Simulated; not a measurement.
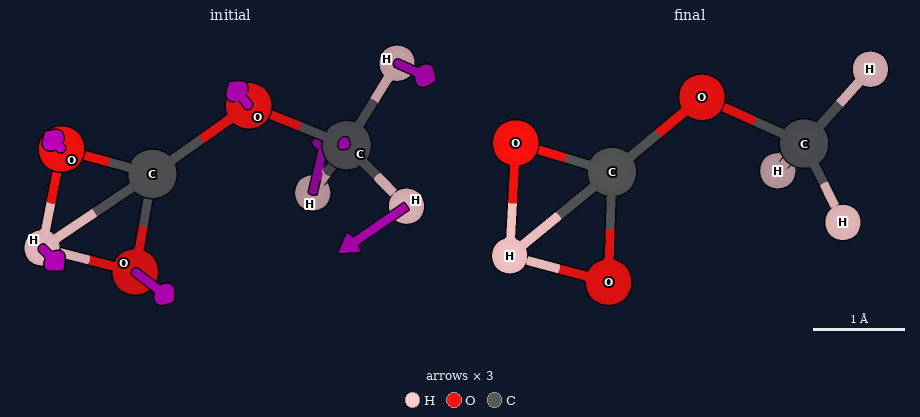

The structure of C2H4O3 (coarse preliminary run) before (left) and after (right) a saddle-point search, at one scale. The purple arrows give the displacements, magnified 3 times.

The picture is a ball-and-stick view, seen at a tilt.

The reaction that was planned forms H1–O6 and breaks H1–O2 (atoms numbered from 1 in input order).

Computed with an electronic-structure code, RKS PBE0-D4/def2-SVP.

The input:
```yaml
crystal:
  periodic: [false, false, false]
  atoms:
    - {symbol: H, position_ang: [-0.899259, -1.369906, -1.646559]}
    - {symbol: O, position_ang: [0.215211, -1.094044, -1.073784]}
    - {symbol: C, position_ang: [-0.714677, -0.375964, -0.588997]}
    - {symbol: O, position_ang: [-0.579323, 0.522027, 0.339624]}
    - {symbol: C, position_ang: [0.710947, 0.698956, 0.911944]}
    - {symbol: O, position_ang: [-1.822426, -0.639420, -1.138424]}
    - {symbol: H, position_ang: [1.495791, 0.536609, 0.161606]}
    - {symbol: H, position_ang: [0.848689, -0.005618, 1.745035]}
    - {symbol: H, position_ang: [0.744947, 1.727460, 1.289554]}
basis:
  gaussian: {orbitals: def2-SVP}
hamiltonian: {xc: pbe0, dispersion: d4}
saddle:
  f_tol: 0.04
  max_steps: 70
  order_check: false
  mode_guess:
    - [-1.5886, 0.3547, -0.0501]
    - [0.8686, 0.2150, 0.4464]
    - [0.0000, 0.0000, 0.0000]
    - [0.0000, 0.0000, 0.0000]
    - [0.0000, 0.0000, 0.0000]
    - [0.7200, -0.5697, -0.3963]
    - [0.0000, 0.0000, 0.0000]
    - [0.0000, 0.0000, 0.0000]
    - [0.0000, 0.0000, 0.0000]
```

Summarise the run.

The search converged after 15 steps with a largest force component of 0.011 eV/Å and a curvature of −22.91 eV/Å² along the mode that it followed. The largest move after the best rigid fit is that of H8, 0.33 Å. Largest moves by element: H 0.33 Å, O 0.30 Å, C 0.05 Å. Among the contacts that change: H1–O6 1.282 → 1.301 Å, H1–C3 1.463 → 1.471 Å. Among other motions, groups turn about O4–C5 by about 30°.

Run time: the run behind this (9 atoms in its input) took 44 s on 4 threads (processor not recorded). The program was a development build.
